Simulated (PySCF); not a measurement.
# Run report: CoH4 (charge −1), frequency calculation

System: CoH4, charge −1.
Method: UKS-based PBE0, Co def2-TZVPD, H def2-TZVPD; non-relativistic Hamiltonian; density fitting (PySCF 2.14.0).

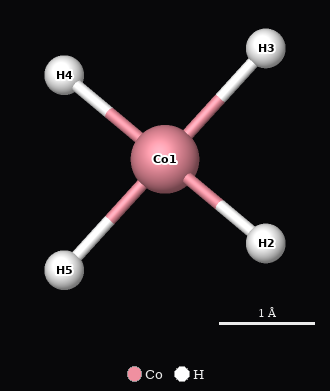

**Figure 1.** The structure as given in the input (ball-and-stick view, seen at a tilt; atoms are numbered from 1 in the order of the input). Sticks mark near contacts.

Input:
```python
from pyscf import gto, scf, dft
mol = gto.M(atom='''
Co     0.000000     0.000000     0.000000
H      1.577147     0.027389     0.000000
H      0.027389     1.577147    -0.000000
H     -1.577147    -0.027389    -0.000000
H     -0.027389    -1.577147     0.000000''',
    basis={'Co': 'def2-TZVPD', 'H': 'def2-TZVPD'},
    charge=-1, spin=0)
mf = dft.UKS(mol, xc='PBE0')
mf.grids.atom_grid = (75, 302)
aux = {'Co': 'def2-universal-JKFIT', 'H': 'def2-universal-JKFIT'}
mf = mf.density_fit(auxbasis=aux)
mf.conv_tol = 1e-09
mf.diis_space = 10
mf.max_cycle = 60
mf.verbose = 4
mf.kernel()
```

The script is an equivalent of the set-up of the self-consistent field. The run itself was carried out by a driver, which started from the orbitals of the step before it where there was one and computed the further properties.

Machine: 2 threads of Arm Neoverse V1, 24 GiB of memory available, shared host.

Launched with:
```bash
OMP_NUM_THREADS=2 python axn.py task.json out
```

Output:
```
init E= -1384.85818146425
  alpha nocc = 16  HOMO = -0.0596538850915342  LUMO = 0.111566617267624
  beta  nocc = 16  HOMO = -0.0596546398304802  LUMO = 0.111566617267624
  HOMO = -0.0596538850915  LUMO = 0.111566617268  gap/eV = 4.65915
cycle= 1 E= -1384.85818146425  delta_E= -1.82e-12  |g|= 1.33e-06  |ddm|= 2.96e-06
  alpha nocc = 16  HOMO = -0.0596538305170364  LUMO = 0.111567016142648
  beta  nocc = 16  HOMO = -0.059654582171901  LUMO = 0.111567016142648
  HOMO = -0.059653830517  LUMO = 0.111567016143  gap/eV = 4.65916
Extra cycle  E= -1384.85818146426  delta_E= -6.82e-12  |g|= 2.55e-06  |ddm|= 3.05e-06
converged SCF energy = -1384.85818146426  <S^2> = 1.0052929  2S+1 = 2.2407971
```

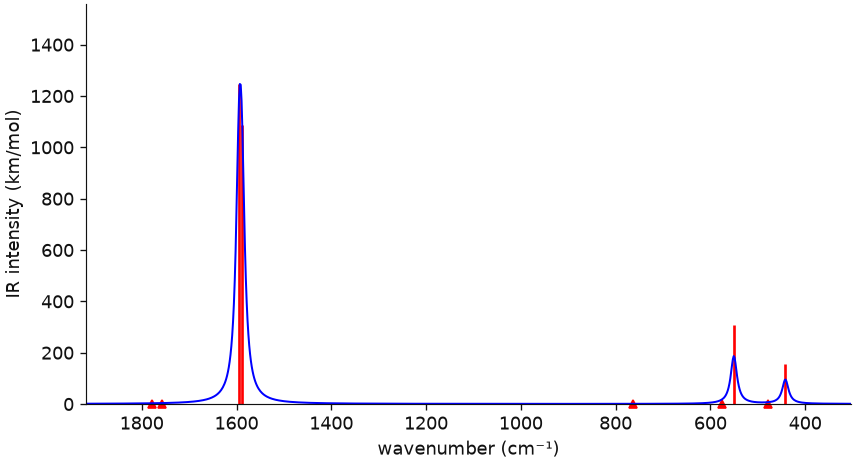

**Figure 2.** Harmonic infrared spectrum, unscaled: sticks (degenerate modes added up, dark ones marked on the axis) with a Lorentzian envelope of 16 cm⁻¹ full width, scaled to the tallest stick. 9 modes from 442 to 1779 cm⁻¹, none imaginary. The strongest line is at 1595 cm⁻¹ (1246 km/mol). All modes, in cm⁻¹ (km/mol): 442 (156), 479 (0.5), 551 (307), 575 (0.0), 764 (0.0), 1589 (1088), 1595 (1246), 1757 (0.0), 1779 (0.0).

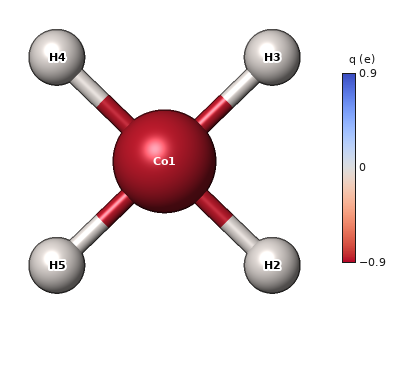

**Figure 3.** Mulliken charges, as the colour of each atom (ball-and-stick view, seen on its broad side; atoms are numbered from 1 in the order of the input). By element: Co −0.86 and H −0.03 e.

Summary:

| quantity | value |
| --- | --- |
| outcome | converged |
| total energy | −1384.858181 hartree |
| ⟨S²⟩ | 1.005 |
| HOMO | −1.62 eV |
| LUMO | 3.04 eV |
| zero-point energy | 0.021711 hartree |
| wavenumbers, lowest and highest | 442 and 1779 cm⁻¹ |
| wall time | 34 s (CPU time 60 s) |
| peak memory | 1.3 GiB |

Checks after the run noted: the SCF density has lower symmetry than the nuclear frame; spin contamination. ⟨S²⟩ is 1.01 against 0.00 for a pure state: the solution is spin-contaminated.
